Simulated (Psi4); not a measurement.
# wB97M-V/def2-TZVPP (core potential) run of CsCl (SMILES [Cl][Cs])

Aim: the vertical singlet–triplet gap of CsCl at wB97M-V/def2-TZVPP (core potential), from 2 runs. 

The calculation is run with Psi4 1.11.

**1. The system as given**

The species is CsCl (2 atoms), meant as a singlet with charge 0. SMILES: `[Cl][Cs]`. Geometry: the measured bond length.

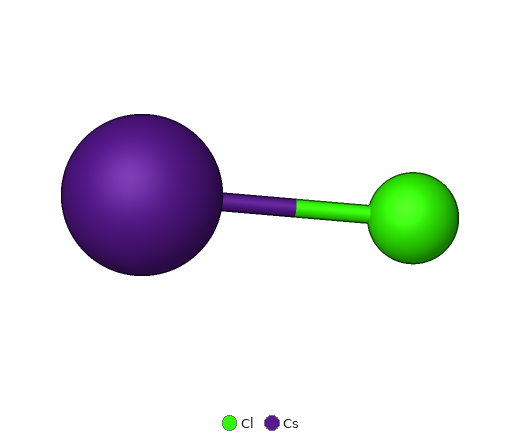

The structure, seen from a chosen angle (chlorine green, caesium purple).

**2. The energy at wB97M-V/def2-TZVPP (core potential)**

File clcs.xyz:

```xyz
2
ClCs
Cl     0.000000     0.000000     0.000000
Cs     0.000000     0.000000     2.906272
```

File clcs_ase.py:

```python
import numpy as np
from ase.calculators.psi4 import Psi4
from ase.io import read

a = read('clcs.xyz')
calc = Psi4(atoms=a, method='wb97m-v', basis='def2-TZVPP', memory='1600MB', num_threads=1, charge=0, multiplicity=1, label='psi4-calc', reference='rks')
calc.psi4.set_options({'puream': True, 'e_convergence': 1e-09, 'd_convergence': 1e-08, 'scf_type': 'pk', 'dft_radial_points': 99, 'dft_spherical_points': 590})
a.calc = calc

print(f'energy: {a.get_potential_energy():.6f} eV')
```

Command:

```sh
$ python clcs_ase.py
```

psi4-calc.dat:

```text
[...]
    !!!  WARNING: ECP capability is in beta. Please check occupations closely.  !!!
[...]
  Running in c1 symmetry.
[...]
  Nuclear repulsion =   27.858408721726665
[...]
  Multiplicity = 1
[...]
  Nalpha       = 13
  Nbeta        = 13
[...]
    Number of basis functions: 78
[...]
   @RKS iter   1:  -480.27865736693974   -6.54594e-01   5.15644e-03 ADIIS/DIIS
[...]
   @RKS iter  11:  -480.35878722967590   -4.66116e-12   2.61585e-09 DIIS
[...]
    Orbital Energies [Eh]
    ---------------------
    Doubly Occupied:
       1A   -101.722526     2A     -9.495538     3A     -7.194717
       4A     -7.194717     5A     -7.194706     6A     -1.170210
       7A     -0.787524     8A     -0.630825     9A     -0.630825
      10A     -0.621765    11A     -0.303041    12A     -0.302457
      13A     -0.302457
[...]
  @RKS Final Energy:  -480.35878722967590
   => Energetics <=
    Nuclear Repulsion Energy =             27.8584087217266649
    One-Electron Energy =                -726.7583037397128010
    Two-Electron Energy =                 241.9598426214832614
    DFT Exchange-Correlation Energy =     -23.5243276225408451
    Empirical Dispersion Energy =           0.0000000000000000
    VV10 Nonlocal Energy =                  0.1055927893678878
    Total Energy =                       -480.3587872296758405
[...]
 Multipole Moments:
 ------------------------------------------------------------------------------------
     Multipole            Electronic (a.u.)      Nuclear  (a.u.)        Total (a.u.)
 ------------------------------------------------------------------------------------
 L = 1.  Multiply by 2.5417464519 to convert [e a0] to [Debye]
 Dipole X            :          0.0000000            0.0000000            0.0000000
 Dipole Y            :          0.0000000            0.0000000            0.0000000
 Dipole Z            :         67.7008789          -63.6205596            4.0803193
 Magnitude           :                                                    4.0803193
[...]
```

Standard output:

```text
energy: -13071.228390 eV
```

Wall time 9.6 s (1 thread of Intel Xeon 6975P-C (Granite Rapids), shared host); peak memory 0.83 GiB.

**3. The triplet at the same level**

File job.inp:

```
memory 1.6 GB

molecule system {
  0 3
  Cl     0.000000     0.000000     0.000000
  Cs     0.000000     0.000000     2.906272
  symmetry c1
  no_reorient
  no_com
}

set basis def2-TZVPP
set reference uks
set puream true
set e_convergence 1e-09
set d_convergence 1e-08
set scf_type pk
set dft_radial_points 99
set dft_spherical_points 590
set maxiter 100

E, wfn = energy('wb97m-v', return_wfn=True)
```

Command:

```sh
$ psi4 -i job.inp -o job.out -n 1
```

job.out:

```text
[...]
    !!!  WARNING: ECP capability is in beta. Please check occupations closely.  !!!
[...]
  Running in c1 symmetry.
[...]
  Nuclear repulsion =   27.858408721726665
[...]
  Multiplicity = 3
[...]
  Nalpha       = 14
  Nbeta        = 12
[...]
    Number of basis functions: 78
[...]
   @UKS iter   1:  -480.15484964139347   -5.30727e-01   2.79098e-03 ADIIS/DIIS
[...]
   @UKS iter  13:  -480.17586751128135   -8.12861e-12   5.22430e-09 DIIS
[...]
   @S^2 Observed:                2.002370887E+00
[...]
    Orbital Energies [Eh]
    ---------------------
    Alpha Occupied:
       1A   -101.957072     2A     -9.726466     3A     -7.442926
       4A     -7.420644     5A     -7.420644     6A     -1.190520
       7A     -1.003516     8A     -0.667757     9A     -0.644667
      10A     -0.644667    11A     -0.518609    12A     -0.491690
      13A     -0.491690    14A     -0.129911
    Alpha Virtual:
      15A      0.010608    16A      0.010608    17A      0.014327
      18A      0.026880    19A      0.030924    20A      0.030924
      21A      0.033638    22A      0.033638    23A      0.037540
      24A      0.095406    25A      0.095406    26A      0.095417
[...]
  @UKS Final Energy:  -480.17586751128135
   => Energetics <=
    Nuclear Repulsion Energy =             27.8584087217266649
    One-Electron Energy =                -722.8752650829442246
    Two-Electron Energy =                 238.1397858782486594
    DFT Exchange-Correlation Energy =     -23.4036519962142613
    Empirical Dispersion Energy =           0.0000000000000000
    VV10 Nonlocal Energy =                  0.1048549679018857
    Total Energy =                       -480.1758675112813535
[...]
 Multipole Moments:
 ------------------------------------------------------------------------------------
     Multipole            Electronic (a.u.)      Nuclear  (a.u.)        Total (a.u.)
 ------------------------------------------------------------------------------------
 L = 1.  Multiply by 2.5417464519 to convert [e a0] to [Debye]
 Dipole X            :         -0.0000029            0.0000000           -0.0000029
 Dipole Y            :          0.0000093            0.0000000            0.0000093
 Dipole Z            :        -50.0845105           49.4285231           -0.6559873
 Magnitude           :                                                    0.6559873
[...]
```

Wall time 13 s (1 thread of Intel Xeon 6975P-C (Granite Rapids), shared host); peak memory 0.81 GiB.

**4. Outcome**

At wB97M-V/def2-TZVPP (core potential):

```
                                        quantity          value
                           singlet: total energy  -480.35879 Eh
                          singlet: dipole moment        10.37 D
                            singlet: HOMO energy       -8.23 eV
                            singlet: LUMO energy       -0.65 eV
                          singlet: HOMO–LUMO gap        7.58 eV
                           triplet: total energy  -480.17587 Eh
                          triplet: dipole moment         1.67 D
     triplet: HOMO energy (highest over α and β)       -3.54 eV
                                   triplet: ⟨S²⟩          2.002
vertical energy of the triplet above the singlet       4.977 eV
```

At this shape the triplet lies 4.98 eV (480 kJ/mol) above the singlet.
